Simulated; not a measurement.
```xyz
4
charge -1, multiplicity 1
F    -1.7299    0.0276    0.9332
In    0.1261    0.0765   -0.0948
S     1.8050   -1.4780    0.3229
H    -0.1122    1.4288   -1.2206
```

Geometry: atoms displaced at random (about 0.05 Å) from a stationary point of GFN2-xTB.

Describe the molecule in this file.

It has 4 atoms: 1 fluorine, 1 hydrogen, 1 indium and 1 sulfur (FHInS⁻). As SMILES it reads `[F][InH][S-]`. All atoms lie on one plane. Coordination: 1 In trigonal planar.

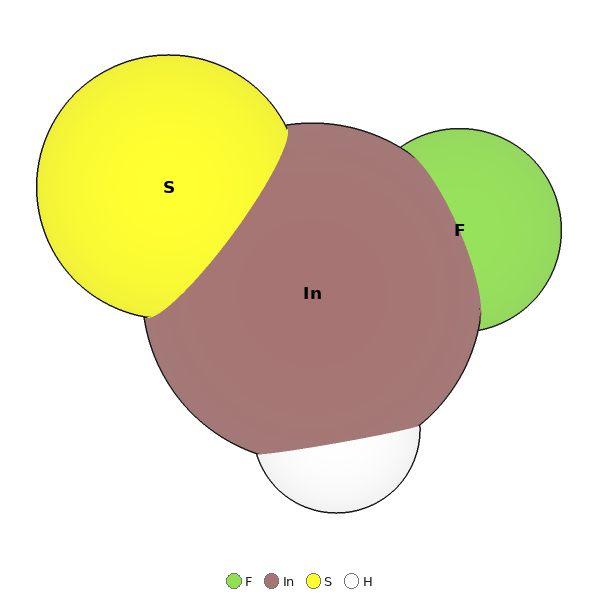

Figure made from data computed with an electronic-structure code.

The CCSD(T)/def2-TZVPPD run behind this (4 atoms in its input) took 2.8 min of wall time on 4 threads (processor not recorded). The program was a development build.
